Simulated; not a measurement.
# The stack of 1T-PtSe2 under 1T-CaCl2, shifted by a third of the diagonal between two gates

Aim: screening and gap of the neutral stack of 1T-PtSe2 under 1T-CaCl2, shifted by a third of the diagonal between oppositely charged gates.

Method: plane-wave DFT, PBE-D3(BJ), built-in PAW, in the first sound run; inputs show where later runs differ.

## (1) Set-up

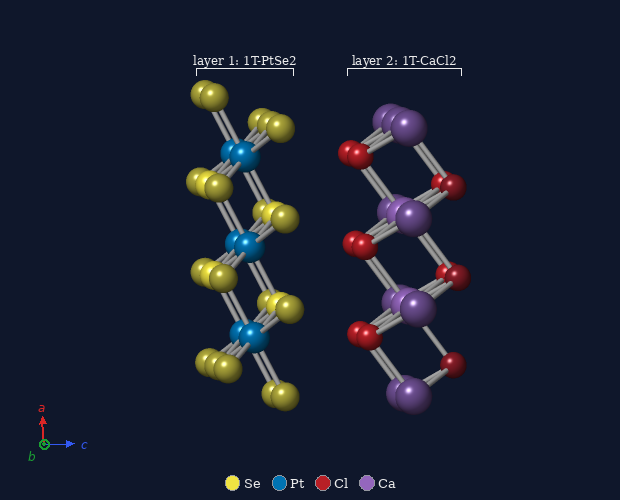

The cell as given, from the side, with the c axis across the page (selenium yellow, platinum blue, chlorine red, calcium purple). 2×1×1 cells are drawn. Some periodic images of atoms are drawn too.

The cell holds 6 atoms: 2 Se, 1 Pt, 2 Cl and 1 Ca. Its edges and angles: a = 3.756 Å, b = 3.756 Å, c = 26.615 Å, α = 90.0°, β = 90.0°, γ = 120.0°. Regions: layer 1: 1T-PtSe2, 3 atoms (2 Se and 1 Pt); layer 2: 1T-CaCl2, 3 atoms (2 Cl and 1 Ca). Vacuum lies along c.

## (2) Relaxing the slab

The starting cell is a guess, so the in-plane lattice and the atoms are relaxed first, with the slab cut off from its images along the normal. The program lengthens the vector along the normal by itself, so c and the volume that it reports differ from the typed ones.

The input, input.yaml:

```yaml
crystal:
  lattice:
    - [3.756226, 0.0, 0.0]
    - [-1.878113, 3.2529871384, 0.0]
    - [0.0, 0.0, 26.615031957]
  atoms:
    - { symbol: Se, position: [0.6666666667, 0.3333333333, 0.3381547696] }
    - { symbol: Pt, position: [0.0, 0.0, 0.380756969] }
    - { symbol: Se, position: [0.3333333333, 0.6666666667, 0.4233591684] }
    - { symbol: Cl, position: [0.0, 0.0, 0.5398347001] }
    - { symbol: Ca, position: [0.3333333333, 0.6666666667, 0.6008399653] }
    - { symbol: Cl, position: [0.6666666667, 0.3333333333, 0.6618452304] }
  periodic: [true, true, false]
kpoints:
  mp_grid: { grid: [12, 12, 1] }
hamiltonian:
  xc: pbe
  dispersion: d3bj
scf:
  occupations: { method: fermi_dirac, width: 0.05 }
  convergence: { dr2_threshold: 1.0e-09 }
relax:
  f_tol: 0.004
  max_steps: 90
  cell: {}
output:
  write_potential: true
  write_density: true
  volumetric_format: npy
```

Run with:

```sh
> dft run input.yaml --threads 4 --pin off --max-ram 6144MiB --backend cpu --events-out ev --progress --plain --runs-dir out
```

Numbers of over 12 decimals in the logs are rounded to 6 here.

Log:

```text
Warning: crystal.periodic: the lattice vector that does not repeat stood 0.000° off the slab's normal, 26.615 Å along it as the deck builds it. The run solves the slab on a vector along the normal, 41.030 Å long, with every atom where it was (on the deck's vector they left 18.00 Å outside them, and the widest stretch free of ions among them is 3.10 Å). A fractional position that the run reports is one of the run's ce [...]
Warning: relax.cell: scf.convergence.dr2_threshold = 1e-9 eV is looser than the 1.73150471331e-10 eV advised for a relaxation that steers and ends on the stress (1e-10 eV for each atom of the cell: 6, times the square of relax.cell.stress_2d_tol = 0.05 N/m over 18.6 Å (the atoms' height at the walk's start and 5 Å past either face), 2.686e-2 GPa, over a crystal's default 0.05). What an SCF threshold leaves in a stress goes as its square root, and in the free energy as the threshold itself, and one threshold admits the most on a small cell: [figures from the program's tests cut] Set scf.convergence.dr2_threshold to 1.73150471331e-10 eV or tighter. [rest of the remark cut]
crystal.periodic: the lattice vector that does not repeat stood 0.000° off the slab's normal, 26.615 Å along it as the deck builds it. The run solves the slab on a vector along the normal, 41.030 Å long, with every atom where it was (on the deck's vector they left 18.00 Å outside them, and the widest stretch free of ions among them is 3.10 Å). A fractional position that the run reports is one of the run's cell, which [...]
Engine: dft, aarch64-unknown-linux-gnu
Pseudopotentials: kind: paw
Pseudopotential: Se, paw, valence charge 16, recommended cutoff 420 eV (normal), Se.paw
Pseudopotential: Pt, paw, valence charge 18, recommended cutoff 420 eV (normal), Pt.paw
Pseudopotential: Cl, paw, valence charge 7, recommended cutoff 420 eV (normal), Cl.paw
Pseudopotential: Ca, paw, valence charge 10, recommended cutoff 420 eV (normal), Ca.paw
Functional definition: PBE
  parameter kappa = 0.804
  parameter beta = 0.066725
  exchange = pbe_x(kappa = kappa, mu = beta*pi^2/3)
  correlation = pbe_c(beta = beta)
Crystal: 6 atoms, lattice volume = 501.344 Å³
Basis set: ecut = 420 eV, 9809 PW (Γ), exchange–correlation on 54×54×576 points (8 copies of the dense FFT grid, shifted against one another)
Bands: 45, of which v1, the nominal top of the filled ones, is band 37 counted from 1 (36 counted from 0)
Symmetry: 6 space group operations
Space group: P3m1 (ITA 156), of the structure as read, at distance tolerance 7.9e-5 Å
k-points: 19 of 144 (time reversal used)
Non-local potential: Se, projectors of the file, l = 0: 2, l = 1: 2, l = 2: 3, l = 3: 1
Non-local potential: Pt, projectors of the file, l = 0: 3, l = 1: 2, l = 2: 2, l = 3: 1
Non-local potential: Cl, projectors of the file, l = 0: 2, l = 1: 2, l = 2: 2
Non-local potential: Ca, projectors of the file, l = 0: 3, l = 1: 2, l = 2: 2
PAW form: soft (Blöchl's): semilocal exchange-correlation on the pseudo side does not see the compensation charge
PAW one-centre angular grid: Se, 590 points (default); XC on 64 Gauss nodes
PAW one-centre angular grid: Pt, 590 points (default); XC on 64 Gauss nodes
PAW one-centre angular grid: Cl, 110 points (default); XC on 64 Gauss nodes
PAW one-centre angular grid: Ca, 110 points (default); XC on 64 Gauss nodes
Initial density: superposition of atomic densities (neutral atoms: chi_scale 0, normalization atom), corrected by the library's trained network
Initial wavefunctions: pseudopotential atomic-orbital guess
Functional: x = pbe(κ = 0.804, μ = 0.219515), c = pbe(β = 0.066725)
SCF iter   1: F=—  HF=-27446.419153 eV  |F-HF|=—  |Δ(HF+E_count)|=         —  Δρ=1.33e-3  dr2=4.12e-2  ethr=1.77e-3  ⟨swp⟩=22.7  Hψ=6875  notcnv=0  defer=11
preconditioner: auto → Resta (q_TF=auto, 1.983 Å⁻¹)  ε∞=2.1  [insulator: Δε(μ)=1.161 eV  Ē_g=9.951 eV  σ=0.050 eV  W_gap=1.00  n_scr=54 (ndim 8)  ℏωp=10.2 eV  f_vac=0.709  D(μ)=0.00/eV (n_scr^D=0)  ε∞_Penn≈2.1  vacuum switching on, ρ_ref=7.2e-3 e/Å³]
SCF iter   2: F=—  HF=-27446.421194 eV  |F-HF|=—  |Δ(HF+E_count)|=   2.04e-3  Δρ=1.21e-3  dr2=4.27e-2  ethr=5.57e-5  ⟨swp⟩=3.7  Hψ=2316  notcnv=0  defer=34
SCF iter   3: F=—  HF=-27446.417945 eV  |F-HF|=—  |Δ(HF+E_count)|=   3.25e-3  Δρ=6.33e-4  dr2=1.47e-2  ethr=5.57e-5  ⟨swp⟩=3.0  Hψ=1349  notcnv=0  defer=34
SCF iter   4: F=—  HF=-27446.416458 eV  |F-HF|=—  |Δ(HF+E_count)|=   1.49e-3  Δρ=2.59e-4  dr2=1.73e-3  ethr=1.99e-5  ⟨swp⟩=2.7  Hψ=1246  notcnv=0  defer=34
SCF iter   5: F=—  HF=-27446.416288 eV  |F-HF|=—  |Δ(HF+E_count)|=   1.70e-4  Δρ=9.90e-5  dr2=1.34e-4  ethr=2.34e-6  ⟨swp⟩=2.6  Hψ=1287  notcnv=0  defer=34
SCF iter   6: F=—  HF=-27446.416305 eV  |F-HF|=—  |Δ(HF+E_count)|=   1.74e-5  Δρ=5.26e-5  dr2=1.92e-5  ethr=1.82e-7  ⟨swp⟩=3.1  Hψ=1688  notcnv=0  defer=34
SCF iter   7: F=—  HF=-27446.416286 eV  |F-HF|=—  |Δ(HF+E_count)|=   1.91e-5  Δρ=1.78e-5  dr2=1.50e-6  ethr=2.60e-8  ⟨swp⟩=2.9  Hψ=1460  notcnv=0  defer=34
SCF iter   8: F=—  HF=-27446.416497 eV  |F-HF|=—  |Δ(HF+E_count)|=   2.11e-4  Δρ=4.73e-6  dr2=1.22e-7  ethr=2.02e-9  ⟨swp⟩=3.1  Hψ=1724  notcnv=0  defer=34
SCF iter   9: F=—  HF=-27446.416497 eV  |F-HF|=—  |Δ(HF+E_count)|=   2.84e-8  Δρ=1.62e-6  dr2=9.70e-9  ethr=1.65e-10  ⟨swp⟩=3.2  Hψ=1738  notcnv=0  defer=34
SCF iter  10: F=—  HF=-27446.416497 eV  |F-HF|=—  |Δ(HF+E_count)|=   1.34e-8  Δρ=4.88e-7  dr2=1.47e-9  ethr=1.31e-11  ⟨swp⟩=3.3  Hψ=1751  notcnv=0  defer=34
SCF iter  11: F=-27446.416497 eV  HF=-27446.416497 eV  |F-HF|=2.40e-10  |Δ(HF+E_count)|=   1.70e-9  Δρ=1.50e-7  dr2=8.71e-11  ethr=1.35e-12  ⟨swp⟩=11.1  Hψ=5828  notcnv=0
SCF 1 converged in 11 iterations: F = -27446.416497 eV  dr2 = 8.71e-11
  greatest PAW one-centre occupation: 1.000 electrons in one spin orbital (limit 2), on the Pt atom at site 1 (counted from 0), in its partial waves of l = 0
relax step   1: F+E_penalty+E_count = -27446.41649671 eV  Δ(F+E_penalty+E_count) = +0.000e0 eV  max|allowed force component| = 2.061e0 eV/Å  Δτ_max = 0.0000 Å  P = +7.535 N/m  Ω = 501.344 Å³  fix = [c, alpha, beta]  reactions: c +0.000 N/m  (11 SCF iters, accepted)
Crystal: 6 atoms, lattice volume = 509.060 Å³
Basis set: ecut = 420 eV, 9977 PW (Γ), exchange–correlation on 54×54×576 points (8 copies of the dense FFT grid, shifted against one another)
Initial density: handed on by an earlier stage of this run
Initial wavefunctions: those handed on with the density
iter 1 solved again at ethr=1.23e-4 eV; its pass at ethr=3.10e-3 eV (dr2=9.11e-2 eV) is discarded
[...]
SCF iter  11: F=-27446.771054 eV  HF=-27446.771054 eV  |F-HF|=3.35e-10  |Δ(HF+E_count)|=   6.47e-9  Δρ=1.75e-7  dr2=2.42e-10  ethr=1.35e-12  ⟨swp⟩=11.2  Hψ=6118  notcnv=0
SCF 3 converged in 11 iterations: F = -27446.771054 eV  dr2 = 2.42e-10
relax step   3: F+E_penalty+E_count = -27446.77105408 eV  Δ(F+E_penalty+E_count) = -3.054e-2 eV  max|allowed force component| = 1.501e-1 eV/Å  Δτ_max = 0.1357 Å  P = -0.022 N/m  Ω = 518.382 Å³  energy of the carried Pulay correction = -5.247e-4 eV  fix = [c, alpha, beta]  reactions: c -0.000 N/m  (11 SCF iters, accepted)
[...]
relax step   4: F+E_penalty+E_count = -27446.77517274 eV  Δ(F+E_penalty+E_count) = -4.119e-3 eV  max|allowed force component| = 8.668e-2 eV/Å  Δτ_max = 0.0364 Å  P = -0.050 N/m  Ω = 518.378 Å³  energy of the carried Pulay correction = -5.246e-4 eV  fix = [c, alpha, beta]  reactions: c -0.000 N/m  (10 SCF iters, accepted)
[...]
relax step   5: F+E_penalty+E_count = -27446.77787746 eV  Δ(F+E_penalty+E_count) = -2.705e-3 eV  max|allowed force component| = 2.416e-2 eV/Å  Δτ_max = 0.0793 Å  P = -0.028 N/m  Ω = 517.942 Å³  energy of the carried Pulay correction = -5.114e-4 eV  fix = [c, alpha, beta]  reactions: c -0.000 N/m  (11 SCF iters, accepted)
[...]
relax step   6: F+E_penalty+E_count = -27446.77807099 eV  Δ(F+E_penalty+E_count) = -1.935e-4 eV  max|allowed force component| = 6.296e-3 eV/Å  Δτ_max = 0.0184 Å  P = -0.020 N/m  Ω = 517.833 Å³  energy of the carried Pulay correction = -5.081e-4 eV  fix = [c, alpha, beta]  reactions: c -0.000 N/m  (9 SCF iters, accepted)
[...]
relax step   7: F+E_penalty+E_count = -27446.77807994 eV  Δ(F+E_penalty+E_count) = -8.948e-6 eV  max|allowed force component| = 3.103e-3 eV/Å  Δτ_max = 0.0024 Å  P = -0.008 N/m  Ω = 517.780 Å³  energy of the carried Pulay correction = -5.065e-4 eV  fix = [c, alpha, beta]  reactions: c -0.000 N/m  (8 SCF iters, accepted)
Initial wavefunctions: pseudopotential atomic-orbital guess (no wavefunctions were taken with the density)
iter 1 solved again at ethr=1.60e-6 eV; its pass at ethr=3.10e-3 eV (dr2=1.18e-3 eV) is discarded
SCF iter   1: F=—  HF=-27446.766893 eV  |F-HF|=—  |Δ(HF+E_count)|=         —  Δρ=2.20e-4  dr2=8.06e-6  ethr=1.60e-6  ⟨swp⟩=4.8  Hψ=9681  notcnv=0
preconditioner: auto → Resta (q_TF=auto, 1.973 Å⁻¹)  ε∞=2.1  [insulator: Δε(μ)=1.288 eV  Ē_g=9.582 eV  σ=0.050 eV  W_gap=1.00  n_scr=66 (ndim 8)  ℏωp=10.1 eV  f_vac=0.710  D(μ)=0.00/eV (n_scr^D=0)  ε∞_Penn≈2.1  vacuum switching on, ρ_ref=6.7e-3 e/Å³]
SCF iter   2: F=—  HF=-27446.774364 eV  |F-HF|=—  |Δ(HF+E_count)|=   7.47e-3  Δρ=1.10e-4  dr2=6.51e-6  ethr=1.09e-8  ⟨swp⟩=4.2  Hψ=2179  notcnv=0
SCF iter   3: F=—  HF=-27446.777354 eV  |F-HF|=—  |Δ(HF+E_count)|=   2.99e-3  Δρ=5.50e-5  dr2=2.42e-5  ethr=8.80e-9  ⟨swp⟩=3.2  Hψ=1366  notcnv=0  recentre
SCF iter   4: F=—  HF=-27446.778218 eV  |F-HF|=—  |Δ(HF+E_count)|=   8.64e-4  Δρ=2.13e-5  dr2=3.76e-7  ethr=8.80e-9  ⟨swp⟩=2.9  Hψ=1210  notcnv=0
SCF iter   5: F=—  HF=-27446.778521 eV  |F-HF|=—  |Δ(HF+E_count)|=   3.03e-4  Δρ=4.67e-6  dr2=1.45e-7  ethr=5.08e-10  ⟨swp⟩=3.2  Hψ=1541  notcnv=0
SCF iter   6: F=—  HF=-27446.778535 eV  |F-HF|=—  |Δ(HF+E_count)|=   1.40e-5  Δρ=1.32e-6  dr2=1.01e-8  ethr=1.95e-10  ⟨swp⟩=2.6  Hψ=1204  notcnv=0
SCF iter   7: F=—  HF=-27446.778537 eV  |F-HF|=—  |Δ(HF+E_count)|=   2.21e-6  Δρ=3.95e-7  dr2=1.05e-9  ethr=1.37e-11  ⟨swp⟩=3.3  Hψ=1790  notcnv=0
SCF iter   8: F=-27446.778537 eV  HF=-27446.778537 eV  |F-HF|=2.39e-8  |Δ(HF+E_count)|=   2.39e-7  Δρ=1.19e-7  dr2=7.56e-11  ethr=1.35e-12  ⟨swp⟩=24.4  Hψ=6483  notcnv=0
SCF 8 converged in 8 iterations: F = -27446.778537 eV  dr2 = 7.56e-11
relax step   8: F+E_penalty+E_count = -27446.77853722 eV  Δ(F+E_penalty+E_count) = -4.573e-4 eV  max|allowed force component| = 3.087e-3 eV/Å  Δτ_max = 0.0000 Å  P = -0.011 N/m  Ω = 517.780 Å³  fix = [c, alpha, beta]  reactions: c -0.000 N/m  stress off target by 1.09e-2 N/m on what of the cell is left free  SCF on the basis re-selected at this cell (its energy is not comparable with the rows above)  (8 SCF iters)
basis re-selected at this cell: Δ(F+E_penalty+E_count) = -4.573e-4 eV, ΔP = -0.003 N/m vs the last step (what re-selecting the basis moved, of the pressure what is left beyond the Pulay correction that the steps carried, after the strain that the cell walked since its last selection, with what the two solves' SCF thresholds leave and, on support functions, any second-order correction that the steps lacked; it is no m [...]
WARN: The output density's exchange-correlation potential varies sharply where the density is thin. Do not read a vacuum level from v_tot or v_xc, or from such a field of the output density. On a cell that repeats whose density bears no net charge and no dipole along the vacuum's axis use v_es (v_loc + v_h of the components); under efield.dipole_correction with no amplitude use v_es + v_field, which holds any externa [...]
SCF converged after 8 iterations
Free energy (F): -27446.778537 eV
Harris-Foulkes:  -27446.778537 eV  (|F-HF|=2.39e-8)
Internal energy: -27446.778537 eV  (E = F + TS)
E sigma→0 (E₀):  -27446.778537 eV
Entropy (-TS):   -0.000001 eV (-0.000 meV/atom)
Fermi energy:    -4.971134 eV
--- Per-component energies (eV) ---
  E_band       = -2296.334581
  E_kinetic    = 1475.376036
  E_local      = -281373.118222  (includes V_loc(G=0)·N_el)
  E_nonlocal   = -870.124237
  E_hartree    = 139649.413410
  E_xc         = -822.735087
  E_vxc        = -915.751405  (∫ρ·V_xc dr)
  E_paw        = -15454.864995  (= ΣΔE_a)
  E_vpaw       = 88.457936  (= ΣTr[D̂ρ^β])
  E_aug_tail   = -0.000821  (compensation charges beyond the density's cutoff)
  E_ewald      = 129950.882204
  E_disp       = -1.606824  (pairwise vdW)
  E_smearing   = -0.000001  (= −TS)
  E_closure    = 0.000000  (closes the sum)
  Σ components = -27446.778537   (vs F -27446.778537, Δ=0.00e0)
--- Forces (eV/Å), atoms counted from 1 ---
  atom   1  Se     0.00000000     0.00000000     0.00208138
  atom   2  Pt    -0.00000000    -0.00000000    -0.00308779
  atom   3  Se     0.00000000    -0.00000000     0.00118171
  atom   4  Cl     0.00000000     0.00000000     0.00031903
  atom   5  Ca    -0.00000000     0.00000000    -0.00041705
  atom   6  Cl     0.00000000    -0.00000000    -0.00007988
  max |Σ_I F_I| component: 2.60e-6 eV/Å
--- 2D stress c σ (N/m, compression-positive) ---
       -0.010918       0.000000       0.000000
       -0.000000      -0.010918       0.000000
        0.000000       0.000000      -0.000000
  P = ½ c Tr σ = -0.0109 N/m
--- Band table (eV; the first three rows and the last of 19) ---
  k-point 0: bands = [... 33 lower, -6.7889, -6.0745, -5.8633, -5.8633, -2.8679, -2.8679, -1.7241, -1.7241, ... 4 higher]
  k-point 1: bands = [... 33 lower, -7.0954, -5.9761, -5.8658, -5.8100, -3.3199, -2.9718, -1.8531, -1.6462, ... 4 higher]
  k-point 2: bands = [... 33 lower, -7.5851, -5.9508, -5.9245, -5.7027, -4.0896, -3.1554, -2.1305, -1.5174, ... 4 higher]
  k-point 18: bands = [... 33 lower, -8.1780, -7.6816, -6.7189, -6.7101, -3.9415, -3.9354, -1.4192, -1.4148, ... 4 higher]
  the weakly bound empty levels are not read free of the cell's end (no_gap_told)
--- Relaxed structure (7 steps of the walk, 7 accepted, 1 SCFs on fresh bases) ---
  F+E_penalty+E_count = -27446.77853722 eV   max|allowed force component| = 3.087e-3 eV/Å   (the final SCF, on the basis selected at the relaxed cell)
  cell:  # Å, volume = 517.7802 Å³
    - [3.817300, 2.260190521096109e-18, 0]
    - [-1.908650, 3.305879, 0]
    - [0, 0, 41.030064]
  atoms:
    - { symbol: Se, position: [0.666667, 0.333333, 0.216607] }
    - { symbol: Pt, position: [5.377728615554387e-19, 0, 0.247430] }
    - { symbol: Se, position: [0.333333, 0.666667, 0.278085] }
    - { symbol: Cl, position: [2.139095752321254e-18, 0, 0.351939] }
    - { symbol: Ca, position: [0.333333, 0.666667, 0.389277] }
    - { symbol: Cl, position: [0.666667, 0.333333, 0.426864] }
```

Wall time 1.9 min (4 threads of Arm Neoverse V1, shared host); peak memory 1.1 GiB.

The steps of the relaxation:

| step | energy less that of the first step (eV) | largest force component (eV/Å) | volume (Å³) |
| --- | --- | --- | --- |
| 1 | 0.0000 | 2.0612 | 501.34 |
| 2 | -0.3240 | 0.5916 | 509.06 |
| 3 | -0.3546 | 0.1501 | 518.38 |
| 4 | -0.3587 | 0.0867 | 518.38 |
| 5 | -0.3614 | 0.0242 | 517.94 |
| 6 | -0.3616 | 0.0063 | 517.83 |
| 7 | -0.3616 | 0.0031 | 517.78 |
| 8* | -0.3620 | 0.0031 | 517.78 |

Relaxation steps marked * repeat the geometry before them on a plane-wave basis chosen anew for their cell, so energy and pressure can jump there.

The run keeps the 6 symmetry operations that it works with, so distortions that break them were not tested.

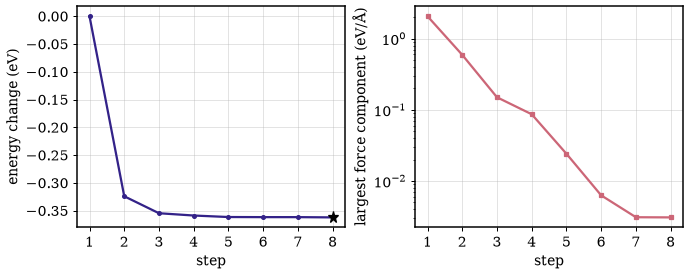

Energy and largest force along the relaxation. Stars mark steps on a basis chosen anew.

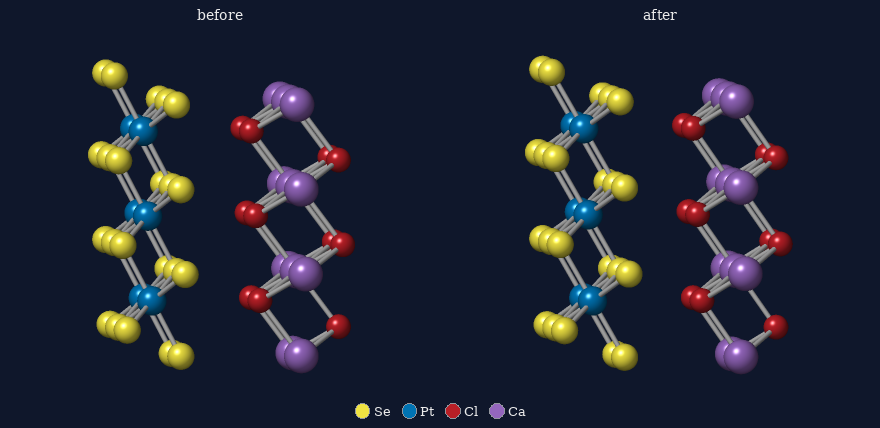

The structure before and after the relaxation, drawn at the same scale.

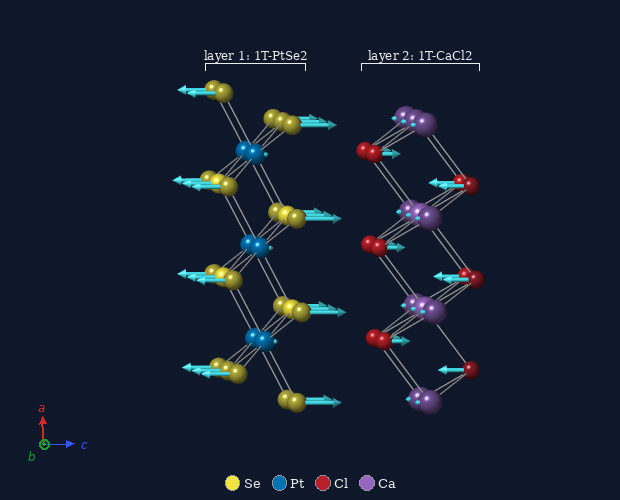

Displacements in the relaxation, exaggerated, measured against the changing cell; the longest in the cell stands for 0.14 Å. 2×1×1 cells are drawn. Some periodic images of atoms are drawn too.

| cell as run | before | after | change |
| --- | --- | --- | --- |
| a (Å) | 3.756 | 3.817 | +1.6 % |
| b (Å) | 3.756 | 3.817 | +1.6 % |

The atoms that moved most (Å, along periodic axes as changes of fractional coordinates times the final cell, across vacuum about the mean position):

| atom | dx | dy | dz | length |
| --- | --- | --- | --- | --- |
| Se3 | 0.000 | 0.000 | 0.142 | 0.142 |
| Se1 | 0.000 | 0.000 | -0.113 | 0.113 |
| Cl6 | 0.000 | 0.000 | -0.101 | 0.101 |
| Cl4 | 0.000 | 0.000 | 0.072 | 0.072 |
| Ca5 | 0.000 | 0.000 | -0.019 | 0.019 |
| Pt2 | 0.000 | 0.000 | 0.018 | 0.018 |

Final coordinates:

```xyz
6
Lattice="3.8173 0.0000 0.0000 -1.9086 3.3059 0.0000 0.0000 0.0000 41.0301" Properties=species:S:1:pos:R:3
Se    1.9086    1.1020    8.8874
Pt    0.0000    0.0000   10.1521
Se    0.0000    2.2039   11.4098
Cl    0.0000    0.0000   14.4401
Ca    0.0000    2.2039   15.9721
Cl    1.9086    1.1020   17.5143
```

The lattice constant a goes from 3.756 to 3.817 Å.

[end of part 1 of 3]

[Logs are printed without paths, hosts, clocks, repeated set-up lines and the standing remarks that a program may print on its own settings, such as how far it seeks lower states.]

[Hosts, paths, dates, database ids (printed as entryN), source tags and the programs' standing remarks are cut or masked in the printed files.]

[Maps of the electrostatic potential energy from the program leave out the sawtooth potential of an applied field or a dipole correction, so their vacuum need not be flat; planar profiles and work functions include it.]
